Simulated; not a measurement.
# Abstraction of Cl: NbCl5 + SiCl3 → NbCl4 + SiCl4

Species: NbCl5 (niobium pentachloride) `[Cl][Nb]([Cl])([Cl])([Cl])[Cl]`, singlet; SiCl3 `Cl[Si](Cl)Cl`, doublet; NbCl4 `[Cl][Nb]([Cl])([Cl])[Cl]`, doublet; SiCl4 (silicon tetrachloride) `Cl[Si](Cl)(Cl)Cl`, singlet. A radical takes Cl: the energy is the difference in strength between the Nb–Cl bond broken and the Si–Cl bond made.

Shapes, held fixed at every level: PBE0-D4/def2-TZVP. Programs: an electronic-structure code. The zero-point and thermal change to 298 K, harmonic and unscaled (PBE0-D4/def2-TZVP), is +1.2 kJ/mol.

```json
{"level": "MP2/def2-SVP", "kind": "perturbation theory", "ΔH(298 K) (kJ/mol)": "-131.0", "less CCSD(T)/def2-TZVPP": "+43.3", "core time (sum over the molecules)": "–"}
{"level": "HF/def2-SVP", "kind": "Hartree–Fock", "ΔH(298 K) (kJ/mol)": "-270.2", "less CCSD(T)/def2-TZVPP": "-95.9", "core time (sum over the molecules)": "–"}
{"level": "SPW92/def2-TZVPP", "kind": "LDA", "ΔH(298 K) (kJ/mol)": "-109.0", "less CCSD(T)/def2-TZVPP": "+65.3", "core time (sum over the molecules)": "49 s"}
{"level": "BHLYP-D4/def2-TZVPP", "kind": "global hybrid", "ΔH(298 K) (kJ/mol)": "-211.3", "less CCSD(T)/def2-TZVPP": "-37.0", "core time (sum over the molecules)": "2.7 min"}
{"level": "r2SCAN0-D4/def2-TZVPP", "kind": "global hybrid", "ΔH(298 K) (kJ/mol)": "-171.2", "less CCSD(T)/def2-TZVPP": "+3.1", "core time (sum over the molecules)": "4.1 min"}
{"level": "CCSD(T)/def2-SVP", "kind": "coupled cluster or CI", "ΔH(298 K) (kJ/mol)": "-162.1", "less CCSD(T)/def2-TZVPP": "+12.2", "core time (sum over the molecules)": "32 s"}
{"level": "CCSD(T)/def2-TZVPP", "kind": "coupled cluster or CI", "ΔH(298 K) (kJ/mol)": "-174.3", "less CCSD(T)/def2-TZVPP": "0.0", "core time (sum over the molecules)": "4.6 min"}
```

The highest level, CCSD(T)/def2-TZVPP, gives ΔH(298 K) = -174.3 kJ/mol; the levels span -270.2 to -109.0. The column of differences is taken from that level and isn't an error. No measured value is set beside it here. Open shells run unrestricted. For atoms past krypton def2 sets carry core potentials with scalar relativity. Outer-core shells of Nb are correlated, in sets that cover them unevenly. Core time is wall time times threads, on shared x86 and Arm servers, and rough.

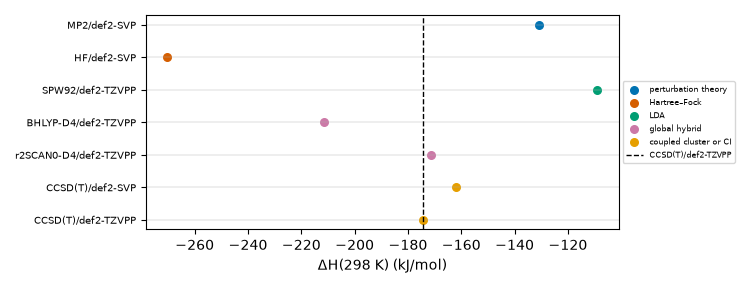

The values of the table, level by level.

Time and hardware: 24 timed runs behind this (inputs of 4 to 6 atoms) took 1.3 s to 2 min of wall time each (median 11 s), on 2 threads of AMD EPYC 7R13 (where recorded), plus one NVIDIA H100 GPU for 6 of the runs. Of these: CCSD(T)/def2-SVP single point (4 runs), 1.7 to 9 s each on 2 threads, plus one NVIDIA H100 GPU for 2 of the runs; PBE0-D4/def2-TZVP vibrational analysis (4 runs), 64 s to 2 min each on 2 threads, plus one NVIDIA H100 GPU for 2 of the runs. Launch command of the longest: `dft run in.yaml --threads 2 --pin off --events-out ev --progress --plain --max-ram 22528MiB --backend cuda --devices 0, --max-vram 18GiB`. The times give a sense of scale, and aren't a controlled comparison. Some hosts and some GPUs were shared, and the program was a development build.
